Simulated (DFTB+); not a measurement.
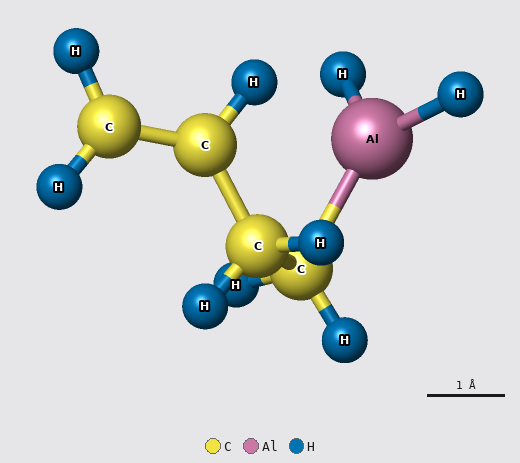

Figure 1. The input geometry (ball-and-stick view, seen at a tilt). Sticks mark near contacts.

C4H9Al: geometry relaxation

The run: geometry relaxation of C4H9Al, SMILES C=CC[CH2][AlH2]. Method and program: GFN2-xTB, R-SCC, dispersion built in (DFTB+ 25.1).

The geometry comes from this level: GFN2-xTB.

What the program printed
```
|  DFTB+ development version (commit: a23bfb2)

Reading input file 'dftb_in.hsd'
Parser version: 14

--------------------------------------------------------------------------------
WARNING!
-> This driver is deprecated and will be removed in future versions.
Please use the GeometryOptimisation driver instead.
Path: dftbplusinput/Driver/ConjugateGradient
Line: 22-27 (File: dftb_in.hsd)

Processed input in HSD format written to 'dftb_pin.hsd'

Starting initialization...
--------------------------------------------------------------------------------
OpenMP threads:              1
Chosen random seed:          117163665
Current stacksize:           unlimited
Mode:                        Conjugate gradient relaxation
Self consistent charges:     Yes
SCC-tolerance:                 0.100000E-04
Max. scc iterations:                    100
Shell resolved Hubbard:      Yes
Spin polarisation:           No
Nr. of up electrons:            14.000000
Nr. of down electrons:          14.000000
Periodic boundaries:         No
Electronic solver:           Relatively robust
Mixer:                       Broyden mixer
Mixing parameter:                  0.200000
Nr. of chrg. vec. in memory:            100
Max. SCC-cycles:                        100
Nr. of moved atoms:                      14
Max. nr. of geometry steps:             100
Force tolerance:               0.100000E-02
tblite library version:      0.3.0
-> parametrization:          GFN2-xTB
-> repulsion:                Yes
-> dispersion:               Yes
-> halogen bonding:          No
-> electrostatics:           Yes
   -> isotropic:             Yes
   -> anisotropic:           Yes
   -> third-order:           Yes
Electronic temperature:              0.950045E-03 H      0.258520E-01 eV
Initial charges:             Set automatically (system chrg:   0.000E+00)
Included shells:             C:  s, p
                            Al:  s, p, d
                             H:  s
Extra options:
                             Mulliken analysis
Force type                   original

--------------------------------------------------------------------------------

***  Geometry step: 0

 iSCC Total electronic   Diff electronic      SCC error
    1   -0.14278027E+02    0.00000000E+00    0.35312718E+01
    2   -0.14351263E+02   -0.14278027E+02    0.32192153E+01
    3   -0.14378330E+02   -0.73235763E-01    0.19949861E+01
    4   -0.14369579E+02   -0.27066758E-01    0.29270606E+00
    5   -0.14373685E+02    0.87508678E-02    0.15523354E+00
    6   -0.14377605E+02   -0.41059717E-02    0.58944706E-01
    7   -0.14377845E+02   -0.39203250E-02    0.59816784E-01
    8   -0.14379015E+02   -0.24015660E-03    0.31689315E-01
    9   -0.14379108E+02   -0.11694054E-02    0.20526576E-01
   10   -0.14379280E+02   -0.92791120E-04    0.80249424E-02
   11   -0.14379305E+02   -0.17231661E-03    0.11361894E-02
   12   -0.14379302E+02   -0.25357016E-04    0.48968975E-03
   13   -0.14379298E+02    0.31187292E-05    0.25046133E-03
   14   -0.14379296E+02    0.43394101E-05    0.11386354E-03
   15   -0.14379296E+02    0.21868937E-05    0.67243686E-04
   16   -0.14379296E+02   -0.33751999E-07    0.18758872E-04
   17   -0.14379296E+02    0.63107072E-07    0.86403490E-05

Total Energy:                      -14.1669922792 H         -385.5035 eV
Extrapolated to 0K:                -14.1669922792 H         -385.5035 eV
Total Mermin free energy:          -14.1669922792 H         -385.5035 eV
Force related energy:              -14.1669922792 H         -385.5035 eV

Maximal force component:             0.368201E-03
Averaged force norm:                 0.237196E-03

Geometry converged

--------------------------------------------------------------------------------
--------------------------------------------------------------------------------
SCC                                    +       0.02 ( 76.0%)       0.04 ( 85.7%)
--------------------------------------------------------------------------------
Missing                                +       0.01 ( 24.0%)       0.01 ( 14.3%)
Total                                  =       0.03 (100.0%)       0.04 (100.0%)
--------------------------------------------------------------------------------
```

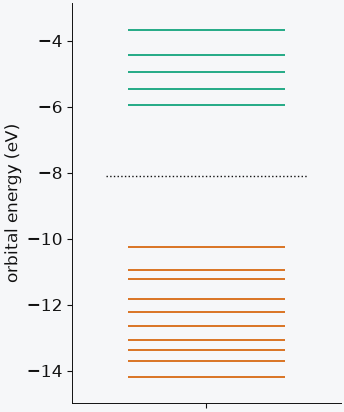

Figure 2. Orbital energies near the frontier; the dotted line parts filled from empty levels, and levels within 0.02 eV of each other stand side by side. Highest filled −10.26 eV, lowest empty −5.95 eV, 4.31 eV apart.

This output came from the following input.

Input file (dftb_in.hsd)
```
Geometry = {
  TypeNames = {
    "C" "Al" "H"
  }
  TypesAndCoordinates [Angstrom] = {
    1 -0.627720 -0.403300 2.125560
    1 -0.132180 0.123540 1.023740
    1 0.906880 -0.471200 0.138430
    1 0.351970 -0.590000 -1.302440
    2 -0.474270 1.197150 -1.658900
    3 -0.275250 -1.349890 2.501930
    3 -1.393600 0.083980 2.704340
    3 -0.504130 1.091410 0.661480
    3 1.232150 -1.440260 0.525810
    3 1.775380 0.198060 0.129080
    3 -0.408880 -1.387190 -1.312620
    3 1.159740 -0.951930 -1.952660
    3 -1.975020 1.396910 -1.997810
    3 0.364910 2.502710 -1.585940
  }
}
Driver = ConjugateGradient {
  MovedAtoms = 1:-1
  MaxForceComponent = 0.001
  MaxSteps = 100
  AppendGeometries = Yes
}
Hamiltonian = xTB {
  Method = "GFN2-xTB"
  Charge = 0
}
Analysis = {
  PrintForces = Yes
}
Options = {
  WriteResultsTag = Yes
}
ParserOptions = {
  ParserVersion = 14
}
```

Command:
```bash
dftb+ > dftb.out
```

Key numbers

| quantity | value |
| --- | --- |
| outcome | converged |
| Mermin free energy | −14.166992 hartree |
| basis functions | 34 |
| largest force | 0.026 eV/Å |
| HOMO | −10.26 eV |
| LUMO | −5.95 eV |
| dipole moment | 1.92 D |
| hardware | 1 thread of Intel Xeon (Sapphire Rapids), 32 GiB of memory available, shared host |
| peak memory | 0.071 GiB |

Remarks

Settings noted for this run: optimiser.

Timing: the DFTB+ run behind this (14 atoms in its input) took 0.08 s (wall time) on one thread of Intel Xeon Platinum 8488C (Sapphire Rapids). The machine was shared with other jobs, which can slow a run.
